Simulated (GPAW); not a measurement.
# Deformation density of YAs

YAs in the cubic space group Fm3̄m, with a = 5.822 Å. The map shows the electron density less that of free, spherical, neutral atoms set at the same places, in a plane through a Y atom and its nearest As neighbour. It comes from a density by PBE in GPAW (a 450 eV cutoff and 7 × 7 × 7 k-points). The cell and the atoms were relaxed with PBE first. Red marks more electrons than in the free atoms, blue fewer; grey discs hide the 0.65 Å about each nucleus in or near the plane.

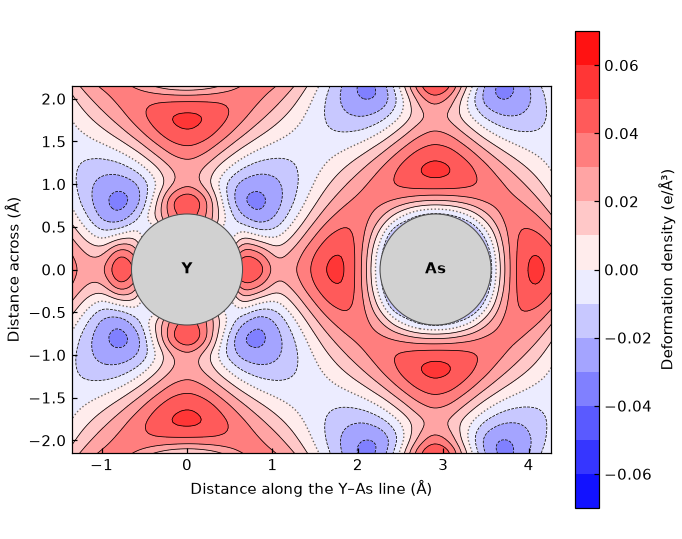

Y and As are 2.91 Å apart. Halfway between them the deformation density is 0.042 e/Å³. Summed over the region nearest to each atom, the charges are As −0.34 e and Y +0.34 e (positive: electrons lost). Charges counted in this way are much smaller than oxidation numbers. In the whole cell, more than half an ångström from the nuclei, the deformation density runs from −0.054 to 0.069 e/Å³. The structure is taken as given: this run doesn't tell whether it is the form that the compound takes at room conditions.

Unless a measurement is named, the values are calculated.

Run time: 8.8 s on 4 MPI ranks of Arm Neoverse N1, shared host (GPAW, SCF and density, PBE, YAs, 2 atoms, k-mesh 7×7×7, cutoff 450 eV).
